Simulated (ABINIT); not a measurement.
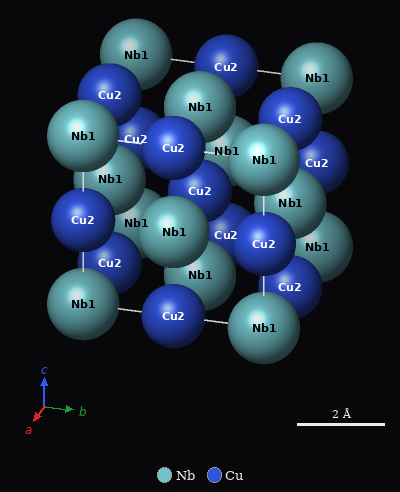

Figure 1. The structure (spheres-only view of the cell 4 times as large as that of the calculation, set on its symmetry axes, seen at an oblique angle; atoms are numbered from 1 in the order of the input). An atom can appear more than once, as a periodic image.

# Run report: NbCu, phonon bands calculation (part 1 of 4)

- system: NbCu (Fm-3m, 2 atoms in the cell)
- method: Kohn-Sham DFT of a periodic cell, LDA, HGH LDA, no spin polarisation (ABINIT 10.8.3)

The structure was built on a prototype by a generator; it need not be a known phase.

## Log
```
.Version 10.8.3 of ABINIT
 DATASET    1 : space group Fm -3 m (#225); Bravais cF (face-center cubic)
================================================================================
 Values of the parameters that define the memory need for DATASET  1.
     intxc =       0    ionmov =       0      iscf =       7    lmnmax =       6
     lnmax =       6     mgfft =      24  mpssoang =       3    mqgrid =    3001
     natom =       2  nloc_mem =       1    nspden =       1   nspinor =       1
    nsppol =       1      nsym =      48    n1xccc =       0    ntypat =       2
    occopt =       3   xclevel =       1
       mpw =         534          nfft =       13824          nkpt =          29
================================================================================
================================================================================

 DATASET    2 : space group Fm -3 m (#225); Bravais cF (face-center cubic)
================================================================================
 Values of the parameters that define the memory need for DATASET  2 (RF).
     intxc =       0      iscf =       7    lmnmax =       6     lnmax =       6
     mgfft =      24  mpssoang =       3    mqgrid =    3001     natom =       2
  nloc_mem =       1    nspden =       1   nspinor =       1    nsppol =       1
      nsym =      48    n1xccc =       0    ntypat =       2    occopt =       3
   xclevel =       1
      nfft =       13824          nkpt =         260
================================================================================
================================================================================

 DATASET    3 : space group Fm -3 m (#225); Bravais cF (face-center cubic)
================================================================================
 Values of the parameters that define the memory need for DATASET  3 (RF).
     intxc =       0      iscf =       7    lmnmax =       6     lnmax =       6
     mgfft =      24  mpssoang =       3    mqgrid =    3001     natom =       2
  nloc_mem =       1    nspden =       1   nspinor =       1    nsppol =       1
      nsym =      48    n1xccc =       0    ntypat =       2    occopt =       3
   xclevel =       1
      nfft =       13824          nkpt =         512
================================================================================
================================================================================

 DATASET    4 : space group Fm -3 m (#225); Bravais cF (face-center cubic)
================================================================================
 Values of the parameters that define the memory need for DATASET  4 (RF).
     intxc =       0      iscf =       7    lmnmax =       6     lnmax =       6
     mgfft =      24  mpssoang =       3    mqgrid =    3001     natom =       2
  nloc_mem =       1    nspden =       1   nspinor =       1    nsppol =       1
      nsym =      48    n1xccc =       0    ntypat =       2    occopt =       3
   xclevel =       1
      nfft =       13824          nkpt =         512
================================================================================
================================================================================

--------------------------------------------------------------------------------
------------- Echo of variables that govern the present computation ------------
--------------------------------------------------------------------------------
 -outvars: echo values of preprocessed input variables --------
            acell      5.8499845663E+00  5.8499845663E+00  5.8499845663E+00 Bohr
              amu      9.29063800E+01  6.35460000E+01
          chkprim           0
      chksymtnons           0
             ecut      1.80000000E+01 Hartree
           ecutsm      5.00000000E-01 Hartree
           getwfk1          0
           getwfk2          1
           getwfk3          1
           getwfk4          1
                       outvar_i_n : Printing only first  50 k-points.
              ixc           7
           jdtset        1    2    3    4
                       outvar_i_n : Printing only first  50 k-points.
           kptopt1          1
           kptopt2          2
           kptopt3          3
           kptopt4          3
         kptrlatt        8    0    0      0    8    0      0    0    8
          kptrlen      4.67998765E+01
            natom           2
            nband1         11
            nband2         11
            nband3         11
            nband4         11
           nbdbuf1          4
           nbdbuf2          2
           nbdbuf3          2
           nbdbuf4          2
           ndtset           4
            ngfft          24      24      24
             nkpt1         29
             nkpt2        260
             nkpt3        512
             nkpt4        512
            nline1          6
            nline2          4
            nline3          4
            nline4          4
             nqpt1          0
             nqpt2          1
             nqpt3          1
             nqpt4          1
            nstep          80
             nsym          48
           ntypat           2
                       prtocc : prtvol=0, do not print more k-points.
                       prtocc : prtvol=0, do not print more k-points.
                       prtocc : prtvol=0, do not print more k-points.
           occopt           3
        optdriver1          0
        optdriver2          1
        optdriver3          1
        optdriver4          1
           prtden           0
        prtebands           0
           prteig           0
            prtwf1          1
            prtwf2          0
            prtwf3          0
            prtwf4          0
              qpt1     0.00000000E+00  0.00000000E+00  0.00000000E+00
              qpt2     0.00000000E+00  0.00000000E+00  0.00000000E+00
              qpt3     5.00000000E-01  0.00000000E+00  0.00000000E+00
              qpt4     5.00000000E-01  5.00000000E-01  0.00000000E+00
           rfphon1          0
           rfphon2          1
           rfphon3          1
           rfphon4          1
            rprim      0.0000000000E+00  7.0710678120E-01  7.0710678120E-01
                       7.0710678120E-01  0.0000000000E+00  7.0710678120E-01
                       7.0710678120E-01  7.0710678120E-01  0.0000000000E+00
          spgroup         225
           tolsym      1.00000000E-06
           tolvrs1     1.00000000E-15
           tolvrs2     1.00000000E-05
           tolvrs3     1.00000000E-05
           tolvrs4     1.00000000E-05
           tolwfr1     1.00000000E-14
           tolwfr2     0.00000000E+00
           tolwfr3     0.00000000E+00
           tolwfr4     0.00000000E+00
           tsmear      7.34986444E-04 Hartree
            typat      1  2
                       outvars : Printing only first  50 k-points.
           xangst      0.0000000000E+00  0.0000000000E+00  0.0000000000E+00
                       2.1889752700E+00  2.1889752700E+00  2.1889752700E+00
            xcart      0.0000000000E+00  0.0000000000E+00  0.0000000000E+00
                       4.1365637567E+00  4.1365637567E+00  4.1365637567E+00
             xred      0.0000000000E+00  0.0000000000E+00  0.0000000000E+00
                       5.0000000000E-01  5.0000000000E-01  5.0000000000E-01
            znucl       41.00000   29.00000

================================================================================

 chkinp: Checking input parameters for consistency, jdtset=   1.

 chkinp: Checking input parameters for consistency, jdtset=   2.

 chkinp: Checking input parameters for consistency, jdtset=   3.

 chkinp: Checking input parameters for consistency, jdtset=   4.

================================================================================
== DATASET  1 ==================================================================

--- !DatasetInfo
iteration_state: {dtset: 1, }
dimensions: {natom: 2, nkpt: 29, mband: 11, nsppol: 1, nspinor: 1, nspden: 1, mpw: 534, }
cutoff_energies: {ecut:  18.0, pawecutdg:  -1.0, }
electrons: {nelect:   6.00000000E+00, charge:   0.00000000E+00, occopt:   3.00000000E+00, tsmear:   7.34986444E-04, }
meta: {optdriver: 0, ionmov: 0, optcell: 0, iscf: 7, paral_kgb: 0, }
...

 Exchange-correlation functional for the present dataset will be:
  LDA: Perdew-Wang 92 LSD fit to Ceperley-Alder data - ixc=7
  J.P.Perdew and Y.Wang, PRB 45, 13244 (1992)

 Real(R)+Recip(G) space primitive vectors, cartesian coordinates (Bohr,Bohr^-1):
 R(1)=  0.0000000  4.1365638  4.1365638  G(1)= -0.1208733  0.1208733  0.1208733
 R(2)=  4.1365638  0.0000000  4.1365638  G(2)=  0.1208733 -0.1208733  0.1208733
 R(3)=  4.1365638  4.1365638  0.0000000  G(3)=  0.1208733  0.1208733 -0.1208733
 Unit cell volume ucvol=  1.4156281E+02 bohr^3
 Angles (23,13,12)=  6.00000000E+01  6.00000000E+01  6.00000000E+01 degrees

 getcut: wavevector=  0.0000  0.0000  0.0000  ngfft=  24  24  24
         ecut(hartree)=     18.000   => boxcut(ratio)=   2.14810

--- Pseudopotential description ------------------------------------------------
- pspini: atom type   1  psp file is ./Nb.hgh
  41.00000   5.00000     10605                znucl, zion, pspdat
    3    1    2    0      2001   0.00000      pspcod,pspxc,lmax,lloc,mmax,r2well

 pspatm : COMMENT -
  the projectors are not normalized,
  so that the KB energies are not consistent with
  definition in PRB44, 8503 (1991).
  However, this does not influence the results obtained hereafter.

- pspini: atom type   2  psp file is ./Cu.hgh
  29.00000   1.00000     10605                znucl, zion, pspdat
    3    1    2    0      2001   0.00000      pspcod,pspxc,lmax,lloc,mmax,r2well

 pspatm : COMMENT -
  the projectors are not normalized,
  so that the KB energies are not consistent with
  definition in PRB44, 8503 (1991).
  However, this does not influence the results obtained hereafter.

   2.55690757E+02                                ecore*ucvol(ha*bohr**3)
--------------------------------------------------------------------------------

================================================================================

--- !BeginCycle
iteration_state: {dtset: 1, }
solver: {iscf: 7, nstep: 80, nline: 6, wfoptalg: 0, }
tolerances: {tolwfr: 1.00E-14, tolvrs: 1.00E-15, }
...

     iter   Etot(hartree)      deltaE(h)  residm     vres2
 ETOT  1  -5.8623515239083    -5.862E+00 9.655E-03 8.640E+00
 ETOT  2  -5.8678931941495    -5.542E-03 9.887E-08 1.448E-01
 ETOT  3  -5.8679264722728    -3.328E-05 4.130E-06 5.634E-04
 ETOT  4  -5.8679265811088    -1.088E-07 9.072E-09 1.384E-05
 ETOT  5  -5.8679265835370    -2.428E-09 2.984E-10 7.271E-08
 ETOT  6  -5.8679265835439    -6.931E-12 1.118E-12 8.332E-11
 ETOT  7  -5.8679265835439    -2.398E-14 8.397E-15 1.784E-13
 ETOT  8  -5.8679265835439    -3.819E-14 8.440E-15 8.986E-16

 At SCF step    8  max residual=  8.44E-15 < tolwfr=  1.00E-14 AND vres2   =  8.99E-16 < tolvrs=  1.00E-15 =>converged.

 Cartesian components of stress tensor (hartree/bohr^3)
  sigma(1 1)=  2.75182649E-06  sigma(3 2)=  0.00000000E+00
  sigma(2 2)=  2.75182649E-06  sigma(3 1)=  0.00000000E+00
  sigma(3 3)=  2.75182649E-06  sigma(2 1)=  0.00000000E+00

--- !ResultsGS
iteration_state: {dtset: 1, }
comment   : Summary of ground state results
lattice_vectors:
- [  0.0000000,   4.1365638,   4.1365638, ]
- [  4.1365638,   0.0000000,   4.1365638, ]
- [  4.1365638,   4.1365638,   0.0000000, ]
lattice_lengths: [   5.84998,    5.84998,    5.84998, ]
lattice_angles: [ 60.000,  60.000,  60.000, ] # degrees, (23, 13, 12)
lattice_volume:   1.4156281E+02
convergence: {deltae: -3.819E-14, res2:  8.986E-16, residm:  8.440E-15, diffor: null, }
etotal    :  -5.86792658E+00
entropy   :   0.00000000E+00
fermie    :   5.34713387E-02
cartesian_stress_tensor: # hartree/bohr^3
- [  2.75182649E-06,   0.00000000E+00,   0.00000000E+00, ]
- [  0.00000000E+00,   2.75182649E-06,   0.00000000E+00, ]
- [  0.00000000E+00,   0.00000000E+00,   2.75182649E-06, ]
pressure_GPa:  -8.0962E-02
xred      :
- [  0.0000E+00,   0.0000E+00,   0.0000E+00, Nb]
- [  5.0000E-01,   5.0000E-01,   5.0000E-01, Cu]
cartesian_forces: # hartree/bohr
- [ -0.00000000E+00,  -0.00000000E+00,  -0.00000000E+00, ]
- [ -0.00000000E+00,  -0.00000000E+00,  -0.00000000E+00, ]
force_length_stats: {min:   0.00000000E+00, max:   0.00000000E+00, mean:   0.00000000E+00, }
...

 Integrated electronic density in atomic spheres:
 ------------------------------------------------
 Atom  Sphere_radius  Integrated_density
    1        2.00000          1.95985713
    2        2.00000          1.01471675
================================================================================

 ----iterations are completed or convergence reached----

 Mean square residual over all n,k,spin=   30.991E-16; max=  84.400E-16
 reduced coordinates (array xred) for    2 atoms
       0.000000000000      0.000000000000      0.000000000000
       0.500000000000      0.500000000000      0.500000000000
 rms dE/dt=  0.0000E+00; max dE/dt=  0.0000E+00; dE/dt below (all hartree)
    1       0.000000000000      0.000000000000      0.000000000000
    2       0.000000000000      0.000000000000      0.000000000000

 cartesian coordinates (angstrom) at end:
    1      0.00000000000000     0.00000000000000     0.00000000000000
    2      2.18897527001809     2.18897527001809     2.18897527001809

 cartesian forces (hartree/bohr) at end:
    1     -0.00000000000000    -0.00000000000000    -0.00000000000000
    2     -0.00000000000000    -0.00000000000000    -0.00000000000000
 frms,max,avg= 0.0000000E+00 0.0000000E+00   0.000E+00  0.000E+00  0.000E+00 h/b

 cartesian forces (eV/Angstrom) at end:
    1     -0.00000000000000    -0.00000000000000    -0.00000000000000
    2     -0.00000000000000    -0.00000000000000    -0.00000000000000
 frms,max,avg= 0.0000000E+00 0.0000000E+00   0.000E+00  0.000E+00  0.000E+00 e/A
 length scales=  5.849984566262  5.849984566262  5.849984566262 bohr
              =  3.095678514500  3.095678514500  3.095678514500 angstroms
 Fermi (or HOMO) energy (hartree) =   0.05347   Average Vxc (hartree)=  -0.39240
 Eigenvalues (hartree) for nkpt=  29  k points:
 kpt#   1, nband= 11, wtk=  0.00195, kpt=  0.0000  0.0000  0.0000 (reduced coord)
  -0.26845    0.05151    0.05151    0.05151    0.12498    0.12498    0.60356    0.61734
   0.61734    0.61734    1.05696
      occupation numbers for kpt#   1
   2.00000    1.86981    1.86981    1.86981    0.00000    0.00000    0.00000    0.00000
   0.00000    0.00000    0.00000
 prteigrs : prtvol=0 or 1, do not print more k-points.
```

Run time: the ABINIT run behind this took 3.2 min on one thread of Arm Neoverse V2. The host was shared with other jobs, which can slow a run.
